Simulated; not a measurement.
# Atomic motion in the optical modes of NbTe₂

A single layer of NbTe₂ with a hexagonal cell, 3.7 Å from its lowest to its highest nuclei, with a = 3.582 Å in the plane. Drawn are two of the zone-centre modes. The arrows give direction and relative size of each atom's displacement. Modes computed with PBEsol by linear response (a plane-wave cutoff of 420 eV and 18 × 18 × 1 k-points).

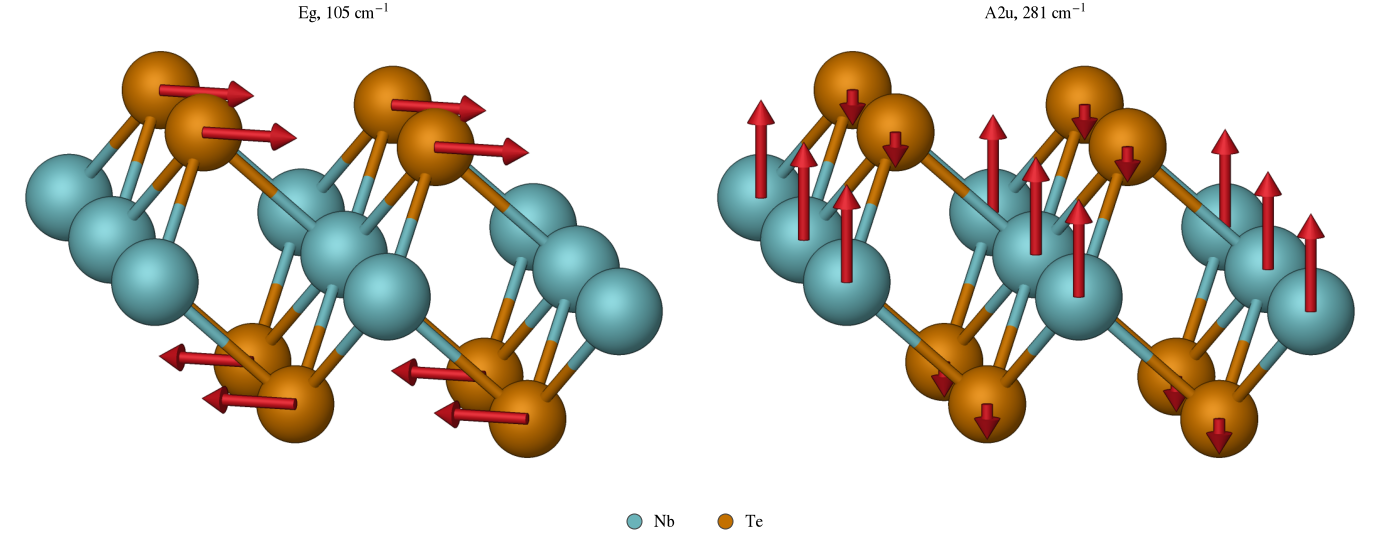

- The Eg mode at 105 cm⁻¹ is twofold, so the motion can also point elsewhere; in it the Nb atom stays at rest and the Te atoms move.
- The A2u mode at 281 cm⁻¹: Nb has 73 % of the kinetic energy.

Away from the zone centre this structure has imaginary frequencies with PBEsol, so it isn't stable at this level.

The run (DFPT phonons, PBEsol, NbTe2, 3 atoms, k-mesh 18×18×1, cutoff 420 eV) took 75 s on 8 threads of Arm Neoverse V2, shared host.
